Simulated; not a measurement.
**Ta3Sb: one candidate structure**

Aim: relax Ta3Sb from this start, TiAl3 (D0_22) type (I4/mmm, No. 139), and see where it ends.

Computed with an electronic-structure code (DFT PBE, scalar-relativistic, plane waves, PAW, unless a step's input says otherwise).

## 1. The system as given

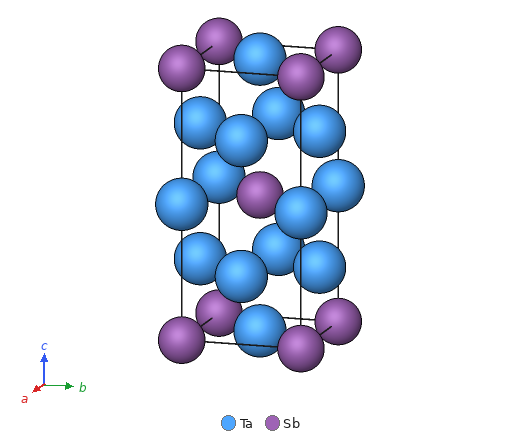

The starting structure, seen slightly off an axis (tantalum blue, antimony purple). Atoms on the faces are drawn again on the opposite ones. The cell drawn here is the conventional one.

As a file:

```cif
data_structure
_symmetry_space_group_name_H-M 'I4/mmm'
_symmetry_Int_Tables_number 139
_cell_length_a 4.0319
_cell_length_b 4.0319
_cell_length_c 9.0062
_cell_angle_alpha 90.000
_cell_angle_beta 90.000
_cell_angle_gamma 90.000
_cell_volume 146.40
loop_
_atom_site_label
_atom_site_type_symbol
_atom_site_symmetry_multiplicity
_atom_site_Wyckoff_symbol
_atom_site_fract_x
_atom_site_fract_y
_atom_site_fract_z
_atom_site_occupancy
Ta1 Ta 2 b 0.50000 0.50000 0.00000 1
Ta2 Ta 4 d 0.50000 0.00000 0.25000 1
Sb1 Sb 2 a 0.00000 0.00000 0.00000 1
```

## 2. Quick check of gap, pressure and forces

input.yaml reads:

```yaml
crystal:
  lattice:
    - [-2.0159272683, 2.0159272683, 4.5031102617]
    - [2.0159272683, -2.0159272683, 4.5031102617]
    - [2.0159272683, 2.0159272683, -4.5031102617]
  atoms:
    - { symbol: Ta, position: [0.5, 0.5, 0.0] }
    - { symbol: Ta, position: [0.25, 0.75, 0.5] }
    - { symbol: Ta, position: [0.75, 0.25, 0.5] }
    - { symbol: Sb, position: [0.0, 0.0, 0.0] }
basis:
  ecutwfc: 420
kpoints:
  mp_grid: { grid: [6, 6, 6] }
hamiltonian:
  xc: pbe
scf:
  occupations: { method: gaussian, width: 0.1 }
  lower_state_search: "off"
output:
  forces: true
  stress: true
  eigenvalues: true
```

On the command line:

```bash
> dft run input.yaml --threads 1 --pin off --max-ram 2560MiB --backend cpu --events-out ev --progress --plain --runs-dir out
```

Log, cut to the lines that bear on the results:

```text
Warning: RAYON_NUM_THREADS=1 ignored (pool sized by the plan → 1); use --threads N
[...]
Pseudopotentials: kind: paw
Pseudopotential: Ta, paw, valence charge 13, recommended cutoff 420 eV (normal), Ta.paw
Pseudopotential: Sb, paw, valence charge 15, recommended cutoff 420 eV (normal), Sb.paw
Functional definition: PBE
[...]
Crystal: 4 atoms, lattice volume = 73.202 Å³
Basis set: ecut = 420 eV, 1419 PW (Γ), exchange–correlation on 72×72×72 points (8 copies of the dense FFT grid, shifted against one another)
Bands: 33, of which v1, the nominal top of the filled ones, is band 27 counted from 1 (26 counted from 0)
Symmetry: 16 space group operations
Space group: I4/mmm (ITA 139), of the structure as read, at distance tolerance 4.2e-5 Å
[...]
SCF converged after 6 iterations
Free energy (F): -36280.788282 eV
[...]
E sigma→0 (E₀):  -36280.780879 eV
Entropy (-TS):   -0.014807 eV (-3.702 meV/atom)
Fermi energy:    18.984961 eV
[...]
--- Forces (eV/Å), atoms counted from 1 ---
  atom   1  Ta     0.00000000     0.00000000     0.00000000
  atom   2  Ta     0.00000000     0.00000000    -0.00000000
  atom   3  Ta    -0.00000000     0.00000000     0.00000000
  atom   4  Sb     0.00000000     0.00000000     0.00000000
[...]
--- Stress (GPa, compression-positive) ---
        7.724065       0.000000      -0.000000
        0.000000       7.724065       0.000000
       -0.000000       0.000000       3.364194
  P = ⅓ Tr σ = 6.2708 GPa (62.708 kbar)
--- Band table (eV; the first three rows and the last of 30) ---
[...]
```

Wall time 2.5 s (1 thread of INTEL XEON PLATINUM 8581C at 2.30GHz (Emerald Rapids), shared host); peak memory 0.44 GiB.

Read-out: pressure 6.3 GPa, largest force 0.00 eV/Å, gap on this mesh none (metal). With stress or forces this large, a rough relaxation on a coarse mesh goes ahead of the careful one.

## 3. Rough relaxation on the coarse mesh

Edit input.yaml of step 2 so:

```diff
@@ -23 +23,6 @@
   eigenvalues: true
+relax:
+  adjacent_minimum: "off"
+  f_tol: 0.04
+  max_steps: 70
+  cell: { stress_tol: 0.4 }
```

On the command line:

```bash
> dft run input.yaml --threads 1 --pin off --max-ram 2560MiB --backend cpu --events-out ev --progress --plain --runs-dir out
```

Log:

```text
Warning: RAYON_NUM_THREADS=1 ignored (pool sized by the plan → 1); use --threads N
Engine: dft, x86_64-unknown-linux-gnu
Pseudopotentials: kind: paw
Pseudopotential: Ta, paw, valence charge 13, recommended cutoff 420 eV (normal), Ta.paw
Pseudopotential: Sb, paw, valence charge 15, recommended cutoff 420 eV (normal), Sb.paw
Functional definition: PBE
  parameter kappa = 0.804
  parameter beta = 0.06672455060314922
  exchange = pbe_x(kappa = kappa, mu = beta*pi^2/3)
  correlation = pbe_c(beta = beta)
Crystal: 4 atoms, lattice volume = 73.202 Å³
Basis set: ecut = 420 eV, 1419 PW (Γ), exchange–correlation on 72×72×72 points (8 copies of the dense FFT grid, shifted against one another)
Bands: 33, of which v1, the nominal top of the filled ones, is band 27 counted from 1 (26 counted from 0)
Symmetry: 16 space group operations
Space group: I4/mmm (ITA 139), of the structure as read, at distance tolerance 4.2e-5 Å
k-points: 30 of 216
Non-local potential: Ta, projectors of the file, l = 0: 3, l = 1: 2, l = 2: 2, l = 3: 1
Non-local potential: Sb, projectors of the file, l = 0: 2, l = 1: 2, l = 2: 2, l = 3: 2
PAW form: soft (Blöchl's): semilocal exchange-correlation on the pseudo side does not see the compensation charge
PAW one-centre angular grid: Ta, 590 points (default); XC on 64 Gauss nodes
PAW one-centre angular grid: Sb, 590 points (default); XC on 64 Gauss nodes
Initial density: superposition of atomic densities (neutral atoms: chi_scale 0, normalization atom), corrected by the library's trained network
Initial wavefunctions: pseudopotential atomic-orbital guess
Functional: x = pbe(κ = 0.804, μ = 0.2195149727645171), c = pbe(β = 0.06672455060314922)
SCF iter   1: F=—  HF=-36280.792291 eV  |F-HF|=—  |Δ(HF+E_count)|=         —  Δρ=6.49e-3  dr2=2.42e-2  ethr=1.77e-3  ⟨swp⟩=5.7  Hψ=4215  notcnv=0
preconditioner: auto → Kerker (q_TF=auto, 2.593 Å⁻¹)  [metal: Δε(μ)=0.050 eV  Ē_g=5.585 eV  σ=0.100 eV  W_gap=0.27  n_scr=14 (ndim 8)  ℏωp=19.4 eV  f_vac=0.000  D(μ)=3.10/eV (n_scr^D=30)]
SCF iter   2: F=—  HF=-36280.789793 eV  |F-HF|=—  |Δ(HF+E_count)|=   2.50e-3  Δρ=3.90e-3  dr2=9.17e-3  ethr=4.48e-5  ⟨swp⟩=1.0  Hψ=1230  notcnv=0
SCF iter   3: F=—  HF=-36280.788332 eV  |F-HF|=—  |Δ(HF+E_count)|=   1.46e-3  Δρ=4.72e-4  dr2=2.03e-4  ethr=1.70e-5  ⟨swp⟩=2.0  Hψ=1232  notcnv=0
SCF iter   4: F=—  HF=-36280.788284 eV  |F-HF|=—  |Δ(HF+E_count)|=   4.81e-5  Δρ=1.40e-4  dr2=1.64e-5  ethr=3.76e-7  ⟨swp⟩=2.0  Hψ=1244  notcnv=0
SCF iter   5: F=—  HF=-36280.788282 eV  |F-HF|=—  |Δ(HF+E_count)|=   1.64e-6  Δρ=2.60e-5  dr2=5.15e-7  ethr=3.03e-8  ⟨swp⟩=2.0  Hψ=1255  notcnv=0
SCF iter   6: F=-36280.788282 eV  HF=-36280.788282 eV  |F-HF|=8.20e-9  |Δ(HF+E_count)|=   7.49e-8  Δρ=5.11e-6  dr2=1.73e-8  ethr=1.85e-10  ⟨swp⟩=9.1  Hψ=3944  notcnv=0
SCF 1 converged in 6 iterations: F = -36280.788282 eV  dr2 = 1.73e-8
relax step   1: F+E_penalty+E_count = -36280.78828228 eV  Δ(F+E_penalty+E_count) = +0.000e0 eV  max|allowed force component| = 1.041e-17 eV/Å  Δτ_max = 0.0000 Å  P = +6.271 GPa  Ω = 73.202 Å³  (6 SCF iters, dr2 threshold 1.00e-7 eV, accepted)
Crystal: 4 atoms, lattice volume = 81.830 Å³
Basis set: ecut = 420 eV, 1571 PW (Γ), exchange–correlation on 72×72×72 points (8 copies of the dense FFT grid, shifted against one another)
Initial density: handed on by an earlier stage of this run
Initial wavefunctions: those handed on with the density
iter 1 solved again at ethr=2.59e-4 eV; its pass at ethr=3.10e-3 eV (dr2=1.40e-1 eV) is discarded
SCF iter   1: F=—  HF=-36280.635014 eV  |F-HF|=—  |Δ(HF+E_count)|=         —  Δρ=7.87e-3  dr2=1.40e-1  ethr=2.59e-4  ⟨swp⟩=1.0  Hψ=5952  notcnv=0
preconditioner: auto → Kerker (q_TF=auto, 2.546 Å⁻¹)  [metal: Δε(μ)=0.091 eV  Ē_g=5.116 eV  σ=0.100 eV  W_gap=0.46  n_scr=30 (ndim 8)  ℏωp=18.4 eV  f_vac=0.000  D(μ)=2.23/eV (n_scr^D=14)]
SCF iter   2: F=—  HF=-36280.612961 eV  |F-HF|=—  |Δ(HF+E_count)|=   2.21e-2  Δρ=4.76e-3  dr2=5.32e-2  ethr=2.58e-4  ⟨swp⟩=1.8  Hψ=1022  notcnv=0
SCF iter   3: F=—  HF=-36280.598379 eV  |F-HF|=—  |Δ(HF+E_count)|=   1.46e-2  Δρ=6.71e-4  dr2=7.94e-4  ethr=9.85e-5  ⟨swp⟩=2.0  Hψ=1305  notcnv=0
SCF iter   4: F=—  HF=-36280.598191 eV  |F-HF|=—  |Δ(HF+E_count)|=   1.89e-4  Δρ=2.02e-4  dr2=4.07e-5  ethr=1.47e-6  ⟨swp⟩=2.0  Hψ=1313  notcnv=0
SCF iter   5: F=—  HF=-36280.598175 eV  |F-HF|=—  |Δ(HF+E_count)|=   1.55e-5  Δρ=5.00e-5  dr2=2.53e-6  ethr=7.53e-8  ⟨swp⟩=2.1  Hψ=1380  notcnv=0
SCF iter   6: F=-36280.598174 eV  HF=-36280.598174 eV  |F-HF|=9.24e-8  |Δ(HF+E_count)|=   5.97e-7  Δρ=1.20e-5  dr2=1.43e-7  ethr=7.41e-10  ⟨swp⟩=7.5  Hψ=4277  notcnv=0
SCF 2 converged in 6 iterations: F = -36280.598174 eV  dr2 = 1.43e-7
relax step   2: F+E_penalty+E_count = -36280.59817436 eV  Δ(F+E_penalty+E_count) = +1.901e-1 eV  max|allowed force component| = 9.541e-18 eV/Å  Δτ_max = 0.0000 Å  P = -12.056 GPa  Ω = 81.830 Å³  energy of the carried Pulay correction = -3.251e-3 eV  (6 SCF iters, dr2 threshold 4.00e-7 eV, rejected (line search))
Crystal: 4 atoms, lattice volume = 76.000 Å³
Basis set: ecut = 420 eV, 1483 PW (Γ), exchange–correlation on 72×72×72 points (8 copies of the dense FFT grid, shifted against one another)
iter 1 solved again at ethr=9.44e-5 eV; its pass at ethr=3.10e-3 eV (dr2=5.10e-2 eV) is discarded
SCF iter   1: F=—  HF=-36280.865921 eV  |F-HF|=—  |Δ(HF+E_count)|=         —  Δρ=4.95e-3  dr2=5.04e-2  ethr=9.44e-5  ⟨swp⟩=1.0  Hψ=5229  notcnv=0
preconditioner: auto → Kerker (q_TF=auto, 2.577 Å⁻¹)  [metal: Δε(μ)=0.151 eV  Ē_g=5.362 eV  σ=0.100 eV  W_gap=0.49  n_scr=22 (ndim 8)  ℏωp=19.0 eV  f_vac=0.000  D(μ)=2.03/eV (n_scr^D=14)]
SCF iter   2: F=—  HF=-36280.857507 eV  |F-HF|=—  |Δ(HF+E_count)|=   8.41e-3  Δρ=3.07e-3  dr2=2.01e-2  ethr=9.34e-5  ⟨swp⟩=1.6  Hψ=1011  notcnv=0
preconditioner: auto → Resta (q_TF=auto, 2.577 Å⁻¹)  ε∞=13.6  [insulator: Δε(μ)=0.148 eV  Ē_g=5.377 eV  σ=0.100 eV  W_gap=0.51  n_scr=22 (ndim 8)  ℏωp=19.0 eV  f_vac=0.000  D(μ)=2.07/eV (n_scr^D=14)  ε∞_Penn≈13.6]
SCF iter   3: F=—  HF=-36280.851717 eV  |F-HF|=—  |Δ(HF+E_count)|=   5.79e-3  Δρ=3.80e-4  dr2=1.74e-4  ethr=3.72e-5  ⟨swp⟩=2.0  Hψ=1277  notcnv=0
SCF iter   4: F=—  HF=-36280.851691 eV  |F-HF|=—  |Δ(HF+E_count)|=   2.62e-5  Δρ=9.87e-5  dr2=7.03e-6  ethr=3.23e-7  ⟨swp⟩=2.2  Hψ=1455  notcnv=0
SCF iter   5: F=—  HF=-36280.851689 eV  |F-HF|=—  |Δ(HF+E_count)|=   2.33e-6  Δρ=2.01e-5  dr2=3.35e-7  ethr=1.30e-8  ⟨swp⟩=2.0  Hψ=1302  notcnv=0
SCF iter   6: F=—  HF=-36280.851688 eV  |F-HF|=—  |Δ(HF+E_count)|=   1.38e-6  Δρ=3.76e-6  dr2=1.20e-8  ethr=6.21e-10  ⟨swp⟩=2.1  Hψ=1335  notcnv=0
SCF iter   7: F=-36280.851688 eV  HF=-36280.851688 eV  |F-HF|=1.60e-10  |Δ(HF+E_count)|=   2.38e-9  Δρ=7.10e-7  dr2=3.79e-10  ethr=4.74e-12  ⟨swp⟩=6.2  Hψ=4008  notcnv=0
SCF 3 converged in 7 iterations: F = -36280.851688 eV  dr2 = 3.79e-10
relax step   3: F+E_penalty+E_count = -36280.85168751 eV  Δ(F+E_penalty+E_count) = -6.341e-2 eV  max|allowed force component| = 2.602e-18 eV/Å  Δτ_max = 0.0000 Å  P = -0.981 GPa  Ω = 76.000 Å³  energy of the carried Pulay correction = -1.081e-3 eV  (7 SCF iters, accepted)
Crystal: 4 atoms, lattice volume = 75.640 Å³
Basis set: ecut = 420 eV, 1467 PW (Γ), exchange–correlation on 72×72×72 points (8 copies of the dense FFT grid, shifted against one another)
iter 1 solved again at ethr=3.61e-7 eV; its pass at ethr=3.10e-3 eV (dr2=1.95e-4 eV) is discarded
SCF iter   1: F=—  HF=-36280.853572 eV  |F-HF|=—  |Δ(HF+E_count)|=         —  Δρ=4.29e-4  dr2=2.68e-4  ethr=3.61e-7  ⟨swp⟩=3.1  Hψ=5258  notcnv=0
preconditioner: auto → Resta (q_TF=auto, 2.579 Å⁻¹)  ε∞=13.4  [insulator: Δε(μ)=0.141 eV  Ē_g=5.418 eV  σ=0.100 eV  W_gap=0.52  n_scr=22 (ndim 8)  ℏωp=19.1 eV  f_vac=0.000  D(μ)=2.05/eV (n_scr^D=14)  ε∞_Penn≈13.4]
SCF iter   2: F=—  HF=-36280.853519 eV  |F-HF|=—  |Δ(HF+E_count)|=   5.31e-5  Δρ=2.48e-4  dr2=8.71e-5  ethr=3.61e-7  ⟨swp⟩=2.0  Hψ=1175  notcnv=0
SCF iter   3: F=—  HF=-36280.853494 eV  |F-HF|=—  |Δ(HF+E_count)|=   2.49e-5  Δρ=2.88e-5  dr2=8.66e-7  ethr=1.61e-7  ⟨swp⟩=2.0  Hψ=1276  notcnv=0
iter 4 did not close the SCF: its close was put off for the readings that it lacked (scf_convergence_deferred on its scf_iter line)
SCF iter   4: F=-36280.853494 eV  HF=-36280.853494 eV  |F-HF|=1.18e-8  |Δ(HF+E_count)|=   1.77e-7  Δρ=7.49e-6  dr2=3.07e-8  ethr=1.60e-9  ⟨swp⟩=2.1  Hψ=1458  notcnv=0
iter 5 did not close the SCF: its close was put off for the readings that it lacked (scf_convergence_deferred on its scf_iter line)
SCF iter   5: F=-36280.853494 eV  HF=-36280.853494 eV  |F-HF|=2.26e-10  |Δ(HF+E_count)|=   8.50e-9  Δρ=1.24e-6  dr2=9.76e-10  ethr=5.69e-11  ⟨swp⟩=2.0  Hψ=1309  notcnv=0
SCF iter   6: F=-36280.853494 eV  HF=-36280.853494 eV  |F-HF|=7.28e-12  |Δ(HF+E_count)|=  1.02e-10  Δρ=2.03e-7  dr2=2.68e-11  ethr=1.81e-12  ⟨swp⟩=1.0  Hψ=2782  notcnv=0
SCF 4 converged in 6 iterations: F = -36280.853494 eV  dr2 = 2.68e-11
relax step   4: F+E_penalty+E_count = -36280.85349391 eV  Δ(F+E_penalty+E_count) = -1.806e-3 eV  max|allowed force component| = 3.253e-19 eV/Å  Δτ_max = 0.0000 Å  P = -0.139 GPa  Ω = 75.640 Å³  energy of the carried Pulay correction = -9.380e-4 eV  (6 SCF iters, dr2 threshold 4.00e-7 eV, accepted)
Initial wavefunctions: pseudopotential atomic-orbital guess (no wavefunctions were taken with the density)
iter 1 solved again at ethr=9.53e-9 eV; its pass at ethr=3.10e-3 eV (dr2=5.15e-6 eV) is discarded
SCF iter   1: F=—  HF=-36280.854513 eV  |F-HF|=—  |Δ(HF+E_count)|=         —  Δρ=2.54e-4  dr2=1.38e-6  ethr=9.53e-9  ⟨swp⟩=3.8  Hψ=7209  notcnv=0
preconditioner: auto → Resta (q_TF=auto, 2.579 Å⁻¹)  ε∞=13.4  [insulator: Δε(μ)=0.140 eV  Ē_g=5.420 eV  σ=0.100 eV  W_gap=0.52  n_scr=22 (ndim 8)  ℏωp=19.1 eV  f_vac=0.000  D(μ)=2.05/eV (n_scr^D=14)  ε∞_Penn≈13.4]
SCF iter   2: F=—  HF=-36280.854583 eV  |F-HF|=—  |Δ(HF+E_count)|=   7.04e-5  Δρ=1.29e-4  dr2=3.61e-7  ethr=2.55e-9  ⟨swp⟩=1.0  Hψ=990  notcnv=0
iter 3 did not close the SCF: its close was put off for the readings that it lacked (scf_convergence_deferred on its scf_iter line)
SCF iter   3: F=-36280.854608 eV  HF=-36280.854608 eV  |F-HF|=3.20e-10  |Δ(HF+E_count)|=   2.52e-5  Δρ=1.28e-6  dr2=3.19e-10  ethr=6.69e-10  ⟨swp⟩=2.0  Hψ=1722  notcnv=0
iter 4 did not close the SCF: its close was put off for the readings that it lacked (scf_convergence_deferred on its scf_iter line)
SCF iter   4: F=-36280.854608 eV  HF=-36280.854608 eV  |F-HF|=3.64e-11  |Δ(HF+E_count)|=  1.53e-10  Δρ=3.91e-7  dr2=4.05e-11  ethr=1.00e-12  ⟨swp⟩=2.3  Hψ=1515  notcnv=0
iter 5 did not close the SCF: its close was put off for the readings that it lacked (scf_convergence_deferred on its scf_iter line)
SCF iter   5: F=-36280.854608 eV  HF=-36280.854608 eV  |F-HF|=1.46e-11  |Δ(HF+E_count)|=  5.09e-11  Δρ=5.27e-8  dr2=2.10e-12  ethr=1.00e-12  ⟨swp⟩=1.0  Hψ=990  notcnv=0
iter 6 did not close the SCF: its close was put off for the readings that it lacked (scf_convergence_deferred on its scf_iter line)
SCF iter   6: F=-36280.854608 eV  HF=-36280.854608 eV  |F-HF|=7.28e-12  |Δ(HF+E_count)|=    0.00e0  Δρ=8.79e-9  dr2=2.37e-14  ethr=1.00e-12  ⟨swp⟩=1.0  Hψ=990  notcnv=0
SCF iter   7: F=-36280.854608 eV  HF=-36280.854608 eV  |F-HF|=1.46e-11  |Δ(HF+E_count)|=  7.28e-12  Δρ=1.97e-9  dr2=2.27e-15  ethr=1.00e-12  ⟨swp⟩=1.0  Hψ=2100  notcnv=0
SCF 5 converged in 7 iterations: F = -36280.854608 eV  dr2 = 2.27e-15
relax step   5: F+E_penalty+E_count = -36280.85460838 eV  Δ(F+E_penalty+E_count) = -1.114e-3 eV  max|allowed force component| = 2.602e-18 eV/Å  Δτ_max = 0.0000 Å  P = -0.129 GPa  Ω = 75.640 Å³  stress off target by 2.74e-1 GPa  SCF on the basis re-selected at this cell (its energy is not comparable with the rows above)  (7 SCF iters)
basis re-selected at this cell: Δ(F+E_penalty+E_count) = -1.114e-3 eV, ΔP = +0.010 GPa vs the last step (what re-selecting the basis moved, of the pressure what is left beyond the Pulay correction that the steps carried, after the strain that the cell walked since its last selection, with what the two solves' SCF thresholds leave and, on support functions, any second-order correction that the steps lacked; it is no measure of the basis error at this ecutwfc). This SCF's stress stands 2.74e-1 GPa from its target on what of the cell is left free (relax.cell.stress_tol is 4.00e-1 GPa) and its largest allowed force component is 2.60e-18 eV/Å (relax.f_tol is 4.00e-2 eV/Å): within both
SCF converged after 7 iterations
Free energy (F): -36280.854608 eV
Harris-Foulkes:  -36280.854608 eV  (|F-HF|=1.46e-11)
Internal energy: -36280.844358 eV  (E = F + TS)
E sigma→0 (E₀):  -36280.849483 eV
Entropy (-TS):   -0.010251 eV (-2.563 meV/atom)
Fermi energy:    18.293470 eV
--- Per-component energies (eV) ---
  E_band       = -403.616463
  E_kinetic    = 1307.752384
  E_local      = -2895.496137  (includes V_loc(G=0)·N_el)
  E_nonlocal   = 409.085744
  E_hartree    = 1162.494388
  E_xc         = -794.758368
  E_vxc        = -709.925529  (∫ρ·V_xc dr)
  E_paw        = -29769.037642  (= ΣΔE_a)
  E_vpaw       = -840.022176  (= ΣTr[D̂ρ^β])
  E_aug_tail   = 0.000473  (compensation charges beyond the density's cutoff)
  E_ewald      = -5700.885199
  E_smearing   = -0.010251  (= −TS)
  E_closure    = 0.000000  (closes the sum)
  Σ components = -36280.854608   (vs F -36280.854608, Δ=0.00e0)
--- Forces (eV/Å), atoms counted from 1 ---
  atom   1  Ta     0.00000000     0.00000000    -0.00000000
  atom   2  Ta     0.00000000     0.00000000     0.00000000
  atom   3  Ta     0.00000000     0.00000000     0.00000000
  atom   4  Sb    -0.00000000     0.00000000     0.00000000
  max |Σ_I F_I| component: 3.47e-18 eV/Å
--- Stress (GPa, compression-positive) ---
       -0.056283       0.000000       0.000000
        0.000000      -0.056283       0.000000
        0.000000       0.000000      -0.274490
  P = ⅓ Tr σ = -0.1290 GPa (-1.290 kbar)
--- Band table (eV; the first three rows and the last of 30) ---
  k-point 0: bands = ["-49.5323", "-49.4657", "-49.4201", "-16.3234", "-16.2676", "-16.2676", "-16.1730", "-16.1730", "-15.9862", "-15.6465", "-15.6465", "-15.6048", "-11.1910", "-11.1821", "-11.1633", "-11.1633", "-11.1567", "6.1462", "13.4052", "13.5845", "14.6597", "14.6597", "15.5973", "16.4019", "17.0862", "17.7844", "17.7844", "18.0686", "19.3446", "19.4744", "20.9836", "20.9836", "21.6130"]
  k-point 1: bands = ["-49.5229", "-49.4649", "-49.4301", "-16.3532", "-16.2413", "-16.2269", "-16.1855", "-16.1075", "-15.9356", "-15.8252", "-15.6350", "-15.6194", "-11.1861", "-11.1747", "-11.1652", "-11.1624", "-11.1540", "6.6413", "12.8623", "13.8220", "14.2117", "14.4783", "16.0885", "16.6925", "16.7911", "17.0224", "17.7598", "19.1354", "19.3578", "19.9210", "20.5598", "20.6705", "21.4391"]
  k-point 2: bands = ["-49.5050", "-49.4622", "-49.4500", "-16.4158", "-16.3367", "-16.2300", "-16.1366", "-16.1246", "-15.8731", "-15.7755", "-15.6660", "-15.6140", "-11.1864", "-11.1717", "-11.1694", "-11.1612", "-11.1493", "7.5395", "11.8362", "14.0323", "14.3238", "14.9997", "15.4983", "16.0045", "17.1112", "17.4945", "18.3159", "18.5161", "19.3470", "20.2641", "20.4676", "20.6283", "20.9427"]
  k-point 29: bands = ["-49.5006", "-49.4975", "-49.4202", "-16.3822", "-16.3822", "-16.1462", "-16.0341", "-16.0341", "-15.9754", "-15.8058", "-15.6661", "-15.6661", "-11.1909", "-11.1817", "-11.1676", "-11.1676", "-11.1638", "7.0459", "11.0489", "14.0130", "14.7752", "15.5592", "15.5592", "16.0445", "16.2967", "16.2967", "17.2017", "18.3824", "19.8115", "20.7358", "20.7358", "22.2025", "22.4432"]
--- Relaxed structure (4 steps of the walk, 3 accepted, 1 SCFs on fresh bases) ---
  F+E_penalty+E_count = -36280.85460838 eV   max|allowed force component| = 2.602e-18 eV/Å   (the final SCF, on the basis selected at the relaxed cell)
  cell:  # Å, volume = 75.6401 Å³
    - [-2.0584656049633185, 2.0584656049633185, 4.462773765804308]
    - [2.0584656049633185, -2.0584656049633185, 4.462773765804308]
    - [2.0584656049633185, 2.0584656049633185, -4.462773765804308]
  atoms:
    - { symbol: Ta, position: [0.5, 0.5, 2.1971194461184483e-34] }
    - { symbol: Ta, position: [0.25000000000000006, 0.7499999999999999, 0.49999999999999994] }
    - { symbol: Ta, position: [0.7499999999999999, 0.25000000000000006, 0.49999999999999994] }
    - { symbol: Sb, position: [8.254831547695184e-34, 6.150060966211736e-34, 1.2464421528643113e-33] }
```

It took 12 s on 1 thread of INTEL XEON PLATINUM 8581C at 2.30GHz (Emerald Rapids), shared host; peak memory 0.47 GiB.

Relaxation path:

```csv
step,E - E(step 1) (eV/cell),largest force component (eV/Å),pressure (GPa),volume (Å³)
1,0.0000,0.0000,6.27,73.20
2,0.1901,0.0000,-12.06,81.83
3,-0.0634,0.0000,-0.98,76.00
4,-0.0652,0.0000,-0.14,75.64
5,-0.0663,0.0000,-0.13,75.64
```

Step 1 is the start. Step 5 repeats the geometry before it on a plane-wave basis chosen anew for that cell, so its energy need not be comparable with the rows above. Step 2 was tried and not accepted.

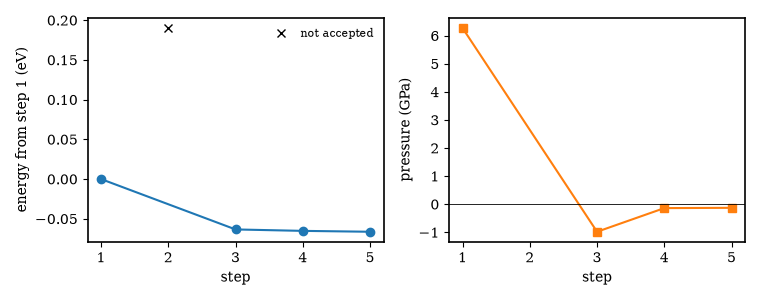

Energy and pressure along the relaxation.

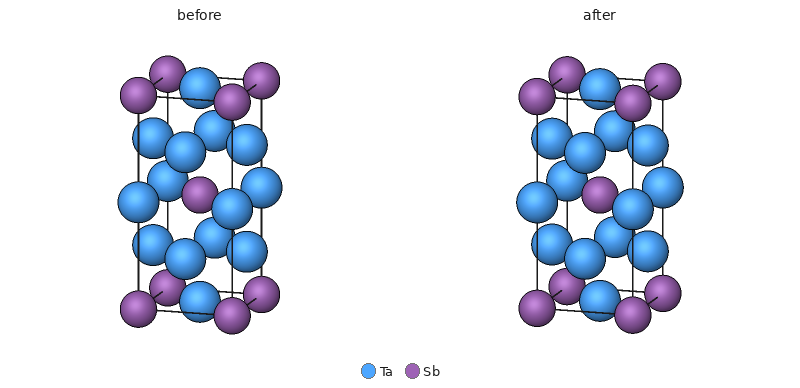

Before and after, at one scale. The change is too small to see at this scale.

Lengths and angles in the start's conventional setting:

|  | before | after | change |
| --- | --- | --- | --- |
| a (Å) | 4.032 | 4.117 | +2.1 % |
| b (Å) | 4.032 | 4.117 | +2.1 % |
| c (Å) | 9.006 | 8.926 | -0.9 % |
| volume (Å³/atom) | 18.30 | 18.91 | +3.3 % |
| shortest distance (Å) | 2.851 | 2.911 | +2.1 % |
| space group (0.01 Å) | I4/mmm | I4/mmm | same |

The run keeps the 16 symmetry operations of the start, so it could not have lowered the symmetry.

(Continued in part 2 of 2.)
